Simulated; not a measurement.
# Calculations on BH$_{3}$OBrCl

**1. Relaxation**

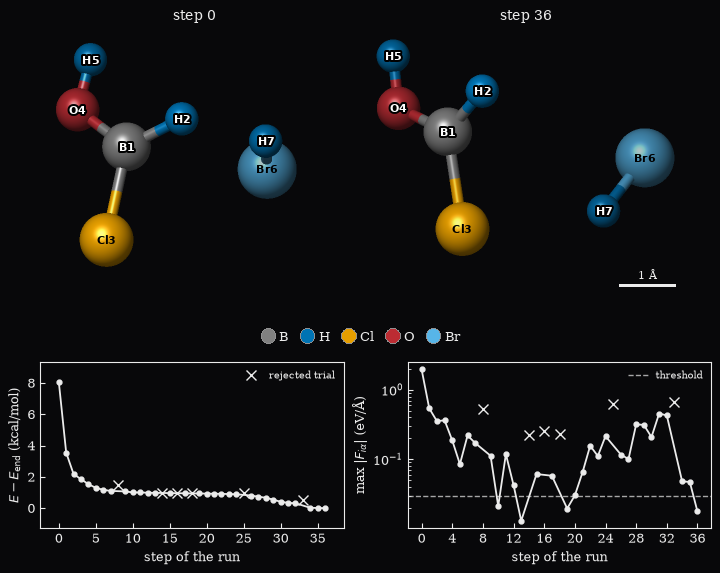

First and last geometry of a relaxation of BH3OBrCl, with the history of the run. A ball-and-stick model, seen at a tilt.

The run was meant to prepare an end point of a later path (reaction) calculation, from a guessed geometry; whether the relaxed structure still is that end point isn't judged here.

Method: RHF/def2-SVP. (no spin polarisation; force threshold 0.03 eV/Å; at most 50 steps)

**Did the run converge, and what did it change?**

It converged. The energy falls by 8.07 kcal/mol in 30 accepted moves (36 points after the start). Largest force component: 2 eV/Å at the start, 0.018 eV/Å at the end. The line search rejected the trial steps at points 8, 14, 16, 18, 25, 33 of the run, counted from 0. The forces were under the threshold at step 10 (counted from 0), but the run went on from there. The largest move after the best rigid fit is that of H7, 1.42 Å. Largest moves by element: H 1.42 Å, Br 0.87 Å, Cl 0.50 Å, B 0.36 Å, O 0.18 Å. Among the contacts that change: Br6–H7 1.487 → 1.409 Å, B1–Cl3 1.767 → 1.776 Å. Cost: 50 s on 1 thread of Intel(R) Xeon(R) 6975P-C (Granite Rapids) (shared host), peak memory 0.21 GiB.

Limits of the set-up: Hartree-Fock leaves out electron correlation.

**2. Relaxation**

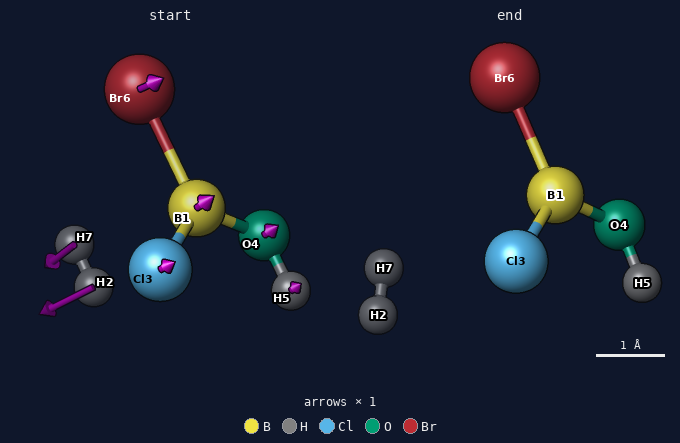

The structure of BH$_{3}$OBrCl before (left) and after (right) a relaxation, at one scale. The purple arrows give the displacements, at their true length.

Style: ball-and-stick. Shown at a tilt.

The run was meant to prepare an end point of a later path (reaction) calculation, from a guessed geometry; whether the relaxed structure still is that end point isn't judged here.

Level of theory: RHF/def2-SVP.

The input:
```yaml
crystal:
  periodic: [false, false, false]
  atoms:
    - { symbol: B, position_ang: [0.00173, 0.562168, -0.35785] }
    - { symbol: H, position_ang: [0.084775, -0.231507, 1.908147] }
    - { symbol: Cl, position_ang: [1.391528, -0.42608, -0.815125] }
    - { symbol: O, position_ang: [-1.241351, 0.123514, -0.451483] }
    - { symbol: H, position_ang: [-1.342095, -0.767667, -0.754263] }
    - { symbol: Br, position_ang: [0.286913, 2.45631, 0.21586] }
    - { symbol: H, position_ang: [0.1715, 0.445761, 2.102414] }
basis:
  gaussian: { orbitals: def2-SVP }
hamiltonian:
  xc: hf
relax:
  f_tol: 0.03
  max_steps: 50
```

Run as
```bash
dft run input.yaml --threads 1 --pin off --max-ram 2048MiB --backend cpu --events-out ev --progress --plain --runs-dir out
```

Q: What changed between the two?

A: After 15 accepted moves (16 points after the start) the energy has fallen by 0.292 eV. Largest force component: 1.5 eV/Å at the start, 0.0016 eV/Å at the end. The line search rejected the trial step at point 12 of the run, counted from 0. The forces were under the threshold at step 13 (counted from 0), but the run went on from there. H2 moves most after the best rigid fit: 1.04 Å. Largest moves by element: H 1.04 Å, Br 0.53 Å, B 0.41 Å, O 0.33 Å, Cl 0.32 Å. Some distances before and after: B1–Br6 2.000 → 1.923 Å, H2–H7 0.710 → 0.747 Å, B1–Cl3 1.766 → 1.772 Å. The run took 24 s on 1 thread of Intel(R) Xeon(R) 6975P-C (Granite Rapids) (shared host), peak memory 0.21 GiB.

Limits of the set-up: the start holds two separate molecules, 2.4 Å apart at their closest, whose relative position is a soft coordinate and is computed without a dispersion correction; Hartree-Fock leaves out electron correlation.

**3. Path**

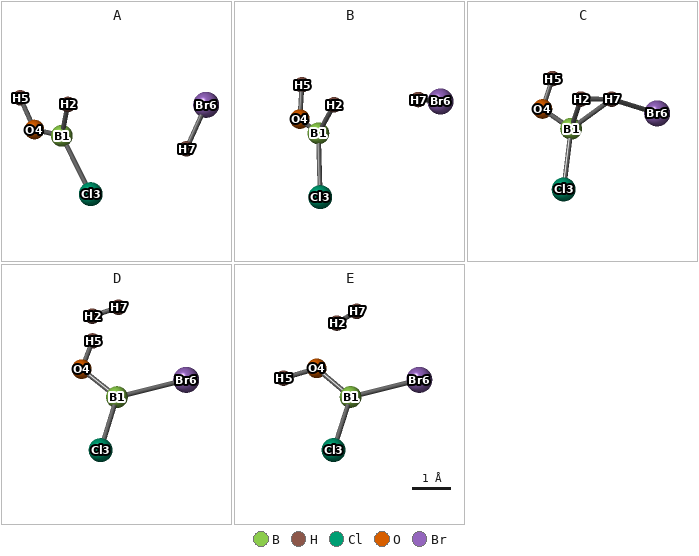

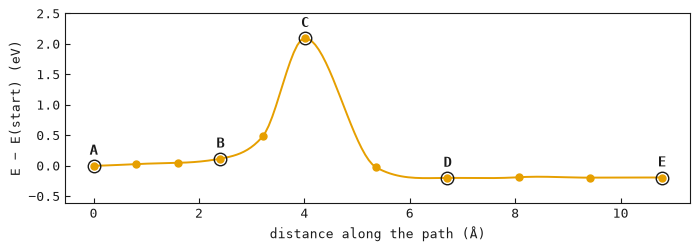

NEB run on BH3OBrCl, made up at the start of BH2OCl and HBr. Images are numbered from 0 (start) to 10 (end). Frames A to E are images 0, 3, 5, 7, 10. Style: ball-and-stick. Shown at a tilt.

Computed with RHF/def2-SVP. Set-up: 9 movable images; climbing image; force threshold 0.05 eV/Å; iteration limit 60; starting path through a guess of the saddle point.

Question: Read off the barrier and say what moves.

Answer: The highest point, image 5, lies 2.10 eV above the start and 2.29 eV above the end; the end is at −0.19 eV relative to the start. Image 7 lies below both ends, at −0.20 eV, which points to an intermediate minimum that so few images don't resolve. Breaking: B1–H2 (1.19 → 1.34 at the top → 3.84 Å), Br6–H7 (1.41 → 1.79 at the top → 3.95 Å). Forming: B1–Br6 (4.17 → 2.45 at the top → 1.92 Å), H2–H7 (3.73 → 0.95 at the top → 0.75 Å). The band is converged.

Limits of the set-up: the start holds two separate molecules, 3.0 Å apart at their closest, whose relative position is a soft coordinate and is computed without a dispersion correction; Hartree-Fock leaves out electron correlation.
